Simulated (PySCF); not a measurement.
# C5H8F2O: runs on many settings, part 2 of 2

PySCF 2.14.0. Atoms count from 0. The steps go on from the part before.

## 5. Ultraviolet spectrum: PBE0/6-311G**

The job: settings as JSON, then the geometry in Å.

```
{"job": {"kind": "uv", "xc": "PBE0", "basis": "6-311G**", "nstates": 3, "ntriplets": 0, "tda": false, "max_iter": 2, "scf": {"max_cycle": 99}}, "charge": 0, "multiplicity": 1}
C     -0.862109     1.520320     0.527205
C     -0.199406     0.146157     0.481321
C     -1.170813    -0.931190     0.003709
C      1.025484     0.182981    -0.443337
F      0.679063     0.553855    -1.708528
F      1.910835     1.133138    -0.023343
C      1.748264    -1.168759    -0.509979
O      2.188368    -1.732400     0.444043
H     -0.150789     2.275119     0.852970
H     -1.694688     1.502764     1.224960
H     -1.235044     1.792938    -0.457624
H      0.185939    -0.113048     1.472936
H     -2.051438    -0.938679     0.640386
H     -1.485862    -0.730460    -1.018060
H     -0.711459    -1.916962     0.040144
H      1.816054    -1.566828    -1.538216
```

With the program's defaults for keys left out, this is: TDDFT PBE0/6-311G**, vertical, gas phase, core orbitals frozen in the response.

Standard output:

```text
final grid: 133432 points
cycle   1  E = -469.6609561306  dE =  1.089e+00  |g| = 1.063e+00  |ddm| = 3.087e+00
cycle   2  E = -469.0675223917  dE =  5.934e-01  |g| = 2.096e+00  |ddm| = 2.131e+00
cycle   3  E = -469.8575162876  dE = -7.900e-01  |g| = 2.409e-01  |ddm| = 1.625e+00
cycle   4  E = -469.8671714734  dE = -9.655e-03  |g| = 1.048e-01  |ddm| = 2.160e-01
cycle   5  E = -469.8689029953  dE = -1.732e-03  |g| = 2.169e-02  |ddm| = 7.495e-02
cycle   6  E = -469.8689942451  dE = -9.125e-05  |g| = 6.764e-03  |ddm| = 1.803e-02
cycle   7  E = -469.8690030331  dE = -8.788e-06  |g| = 1.600e-03  |ddm| = 5.101e-03
cycle   8  E = -469.8690035369  dE = -5.038e-07  |g| = 4.366e-04  |ddm| = 1.771e-03
cycle   9  E = -469.8690035738  dE = -3.697e-08  |g| = 8.835e-05  |ddm| = 4.862e-04
cycle  10  E = -469.8690035753  dE = -1.505e-09  |g| = 2.949e-05  |ddm| = 7.833e-05
cycle  11  E = -469.8690035755  dE = -1.464e-10  |g| = 1.109e-05  |ddm| = 2.797e-05
converged SCF energy = -469.8690035755

Static polarisability (au): isotropic 57.014, principal 53.063 55.211 62.768

Singlet excitations
state   eV       nm        f      main configurations
  1   4.0143    308.9   0.00111   H->L 0.97
  2   6.8994    179.7   0.01700   H-1->L 0.77, H-3->L 0.16
  3   7.3220    169.3   0.00163   H-2->L 0.53, H-3->L 0.33, H-1->L 0.14
```

Run time: 36 s. Hardware: 1 thread of Arm Neoverse N1, shared host; peak memory 0.86 GiB.

**What went wrong.** The SCF converged, but the response equations did not within 2 iterations. The remedy is to allow more iterations. Numbers from the part that failed are no properties of the molecule.

## 6. Ultraviolet spectrum: PBE0/def2-SVPD

The job, as its differences from that of step 5:

```diff
@@ -1,2 +1,2 @@
-{"job": {"kind": "uv", "xc": "PBE0", "basis": "6-311G**", "nstates": 3, "ntriplets": 0, "tda": false, "max_iter": 2, "scf": {"max_cycle": 99}}, "charge": 0, "multiplicity": 1}
+{"job": {"kind": "uv", "xc": "PBE0", "basis": "def2-SVPD", "nstates": 12, "ntriplets": 0, "tda": true}, "charge": 0, "multiplicity": 1}
 C     -0.862109     1.520320     0.527205
```

Level: TDA PBE0/def2-SVPD, vertical, gas phase, core orbitals frozen in the response.

Standard output:

```text
coarse grid: 13648 points
cycle   1  E = -469.1655602507  dE =  9.981e-01  |g| = 9.719e-01  |ddm| = 5.579e+00
cycle   2  E = -468.6334226954  dE =  5.321e-01  |g| = 1.943e+00  |ddm| = 3.162e+00
cycle   3  E = -469.3419149734  dE = -7.085e-01  |g| = 2.206e-01  |ddm| = 2.350e+00
cycle   4  E = -469.3506124700  dE = -8.697e-03  |g| = 8.856e-02  |ddm| = 3.292e-01
cycle   5  E = -469.3519467658  dE = -1.334e-03  |g| = 1.879e-02  |ddm| = 1.085e-01
cycle   6  E = -469.3520168001  dE = -7.003e-05  |g| = 5.860e-03  |ddm| = 3.002e-02
cycle   7  E = -469.3520237381  dE = -6.938e-06  |g| = 1.312e-03  |ddm| = 9.412e-03
final grid: 133432 points
cycle   8  E = -469.4248911125  dE = -3.770e-05  |g| = 1.334e-02  |ddm| = 1.455e-01
cycle   9  E = -469.4248093840  dE =  8.173e-05  |g| = 2.460e-02  |ddm| = 4.098e-02
cycle  10  E = -469.4249263727  dE = -1.170e-04  |g| = 2.821e-03  |ddm| = 2.612e-02
cycle  11  E = -469.4249281038  dE = -1.731e-06  |g| = 3.518e-04  |ddm| = 3.769e-03
cycle  12  E = -469.4249281219  dE = -1.813e-08  |g| = 1.608e-04  |ddm| = 7.017e-04
cycle  13  E = -469.4249281264  dE = -4.471e-09  |g| = 3.408e-05  |ddm| = 2.195e-04
cycle  14  E = -469.4249281266  dE = -2.391e-10  |g| = 8.420e-06  |ddm| = 7.442e-05
converged SCF energy = -469.4249281266

Static polarisability (au): isotropic 64.221, principal 60.946 61.222 70.494

Singlet excitations
state   eV       nm        f      main configurations
  1   4.0157    308.7   0.00090   H->L 0.97
  2   6.8177    181.9   0.01507   H-1->L 0.66, H-3->L 0.26
  3   7.1232    174.1   0.00141   H-2->L 0.43, H-3->L 0.30, H-1->L 0.26
  4   7.2125    171.9   0.00080   H-2->L 0.52, H-3->L 0.41
  5   7.7789    159.4   0.00489   H->L+1 0.83, H->L+2 0.13
  6   8.1201    152.7   0.04258   H->L+2 0.75, H->L+1 0.14
  7   8.3773    148.0   0.01023   H-4->L 0.76, H-6->L 0.14
  8   8.4125    147.4   0.00652   H-6->L 0.63, H-7->L 0.19
  9   8.5340    145.3   0.03797   H->L+4 0.88
 10   8.6615    143.1   0.06427   H-5->L 0.33, H->L+3 0.23, H-8->L 0.14
 11   8.6744    142.9   0.00248   H-7->L 0.43, H->L+3 0.17, H-6->L 0.14
 12   8.7130    142.3   0.01247   H->L+3 0.54, H-5->L 0.27, H-7->L 0.09
```

It took 57 s on 1 thread of Arm Neoverse N1, shared host; peak memory 0.94 GiB.

This run: HOMO -8.13 eV, LUMO -1.85 eV; lowest singlet 4.02 eV.

## 7. Run by run: electronic excitations

Excitations and ground-state properties, with basis size and wall time:

```
              run  lowest singlet (eV)  brightest (eV)      f  gap (eV)  α (Å³)  μ (D)  functions  time
HCTH407/def2-SVPD                 3.84            6.92  0.049      3.60    9.88   2.14        233  79 s
   PBE0/def2-SVPD                 4.02            8.66  0.064      6.29    9.52   2.24        233  57 s
```

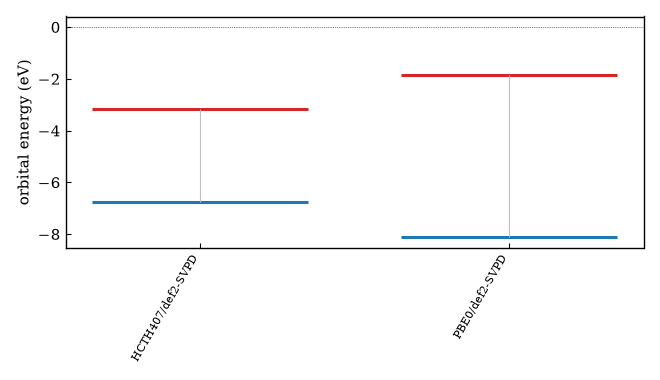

HOMO (blue) and LUMO (red) run by run.

## 8. Outcome

The summary covers parts 1 to 2.

| quantity | value |
| --- | --- |
| ¹³C shifts against TMS (BLYP/6-31G*, means over atoms taken as alike) | 188.5, 120.0, 38.6, 16.9 ppm |
| ¹H shifts against TMS (BLYP/6-31G*, means over atoms taken as alike) | 10.27, 2.51, 1.06 ppm |
| ¹⁹F shifts against CFCl3 (BLYP/6-31G*, means over atoms taken as alike) | -154.5 ppm |
| ¹⁷O shifts against H2O (BLYP/6-31G*) | 612.0 ppm |
| lowest singlet (HCTH407/def2-SVPD) | 3.84 eV (323 nm), f = 0.001 |
| brightest single state of those computed | state 8, 6.92 eV, f = 0.049 |
| largest coupling of the table (B3LYP/def2-SVP) | ²J(F,F) F4–F5, 527.4 Hz |
| range of the lowest singlet | 3.84 to 4.02 eV |
| property runs in this session | 5, of which 1 failed and 0 gave unsound results |

Single values in the summary come from the first run of each kind that ended normally (BLYP/6-31G*; HCTH407/def2-SVPD; B3LYP/def2-SVP), which need not be the best level. At BLYP/6-31G*: Shielding is most anisotropic at O7 (span 1271 ppm, paramagnetic term -689 ppm). The lowest singlet, at 3.84 eV, is HOMO→LUMO 1.00 and is weak; of the 12 states computed, the strongest absorption comes from state 8 at 6.92 eV. States above −ε(HOMO) lie where TDDFT describes them poorly and they hang on the basis; the brightest is among them. Of the pairs tabulated at B3LYP/def2-SVP, F4–F5 couples most strongly (527.4 Hz; Fermi contact 358.9 Hz). Couplings across rotatable bonds belong to this one conformer; where others are populated, the observed values are averages. Density functionals describe couplings to fluorine poorly, F–F couplings above all, so those rows are rough. The lowest singlet runs from 3.84 eV (HCTH407/def2-SVPD) to 4.02 eV (PBE0/def2-SVPD), while the orbital gap spans 3.60 to 6.29 eV: the excitation energy moves far less from run to run than the orbital gap does. The lowest state need not be the same one in every run. The runs solved for a few states only, so the brightest column depends on that window. Couplings from bases without tight functions are rough.
